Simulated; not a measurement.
CH3FSi (SMILES C=[SiH]F)

```xyz
6

C    -0.6768    0.2684   -0.6098
Si    0.5254   -0.1867    0.4762
F     1.0321   -1.6787    0.6781
H    -1.2087   -0.4105   -1.2631
H    -0.9489    1.3165   -0.6678
H     1.2770    0.6909    1.3864
```

Geometry: PBE0-D4/def2-TZVP.

The calculation used RKS PBE0-D4/def2-TZVPP.

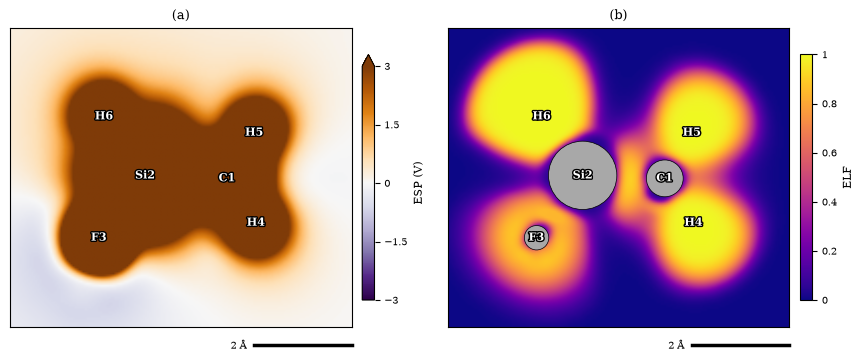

Figure 1. (a) electrostatic potential; (b) electron localisation function on the molecular plane. Grey discs cover the atomic cores in the ELF map.

Q: What do the fields say about this system?

A:
- The plane passes through C, Si, F and H nuclei.
- Si–F (1.59 Å): the ELF peaks at about 0.85 in the valence shell of F, 0.6 Å from its nucleus, and is about 0.45 at the midpoint.
- C–Si (1.68 Å): the ELF peaks at about 0.90 between the atoms; localised, covalent bonding.
- C–H (1.08 Å): the ELF climbs to about 1 towards the hydrogen, as it does in any bond to H: an ordinary covalent bond to hydrogen.
- Si–H (1.47 Å): the ELF climbs to about 1 towards the hydrogen.
- The ELF also peaks beside F3, away from the bonds: lone-pair regions.
- In this plane, outside the dense part of the molecule, the potential is most negative (−0.7 V) near F3.

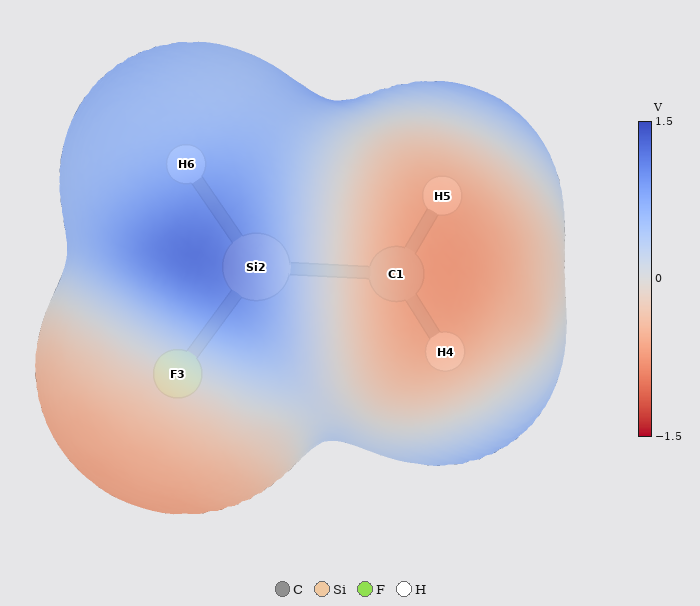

Figure 2. The electrostatic potential painted on the density surface at 0.001 e/bohr³, seen at a tilt; the colour scale runs from red (negative) to blue (positive).

Q: Where is the surface potential most negative and most positive?

A: The most negative region (about −0.7 V) lies over the π face of C1, the most positive (about +1.2 V) over Si2.

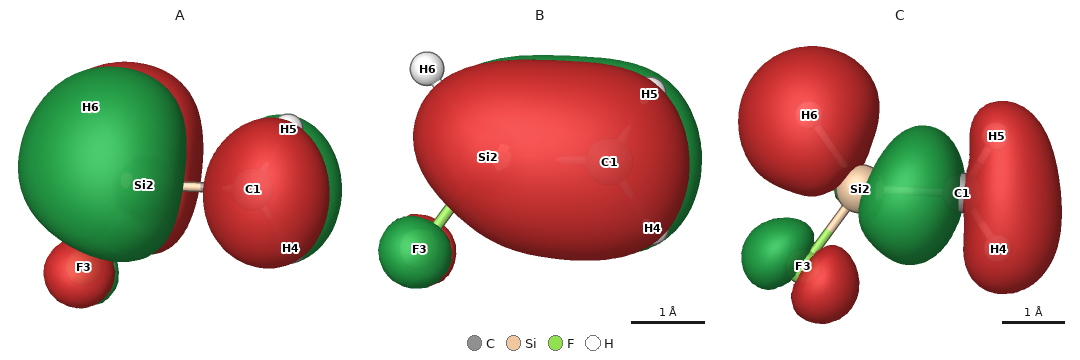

Figure 3. Three frontier orbitals at ±0.08 Å⁻³ᐟ² (green and red are the two phases), in no order.

Q: Which picture is the HOMO−1, the HOMO and the LUMO?

A: C is the HOMO−1 (−10.21 eV). It lies mainly on C1 (about 30 %), Si2 (about 30 %), H6 (about 20 %), F3 (about 10 %) and H4 (about 5 %); it is symmetric in the molecular plane (an in-plane orbital: σ, lone-pair or in-plane π type). B is the HOMO (−6.66 eV). By Hirshfeld shares it lies mainly on C1 (about 50 %) and Si2 (about 35 %); it changes sign across the molecular plane (π type); π-bonding across C1–Si2. A is the LUMO (−0.78 eV). It lies mainly on Si2 (about 60 %), C1 (about 25 %) and H6 (about 5 %); it changes sign across the molecular plane (π type); π-antibonding (a node) across C1–Si2.

Q: What is the HOMO–LUMO gap?

A: 5.88 eV between the orbital energies.

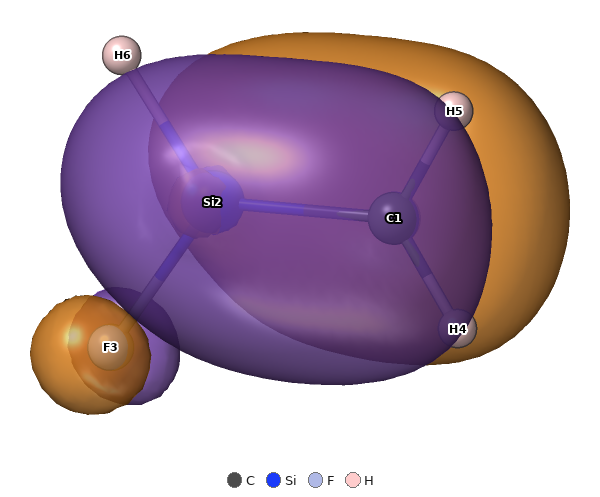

Figure 4. The HOMO at ±0.08 Å⁻³ᐟ² (orange and purple are the two phases), seen at an oblique angle.

Q: Where does this orbital lie, and at what energy?

A: By Hirshfeld shares it lies mainly on C1 (about 50 %) and Si2 (about 35 %); it changes sign across the molecular plane (π type); π-bonding across C1–Si2. Its energy is −6.66 eV.

Timing: the PBE0-D4/def2-TZVPP run behind this (6 atoms in its input) took 1.2 s of wall time on 2 threads of Arm Neoverse V2. The command was `dft run in.yaml --threads 2 --pin off --events-out ev --progress --plain --max-ram 4352MiB`. The host was shared, so the time is rough. The program was a development build.
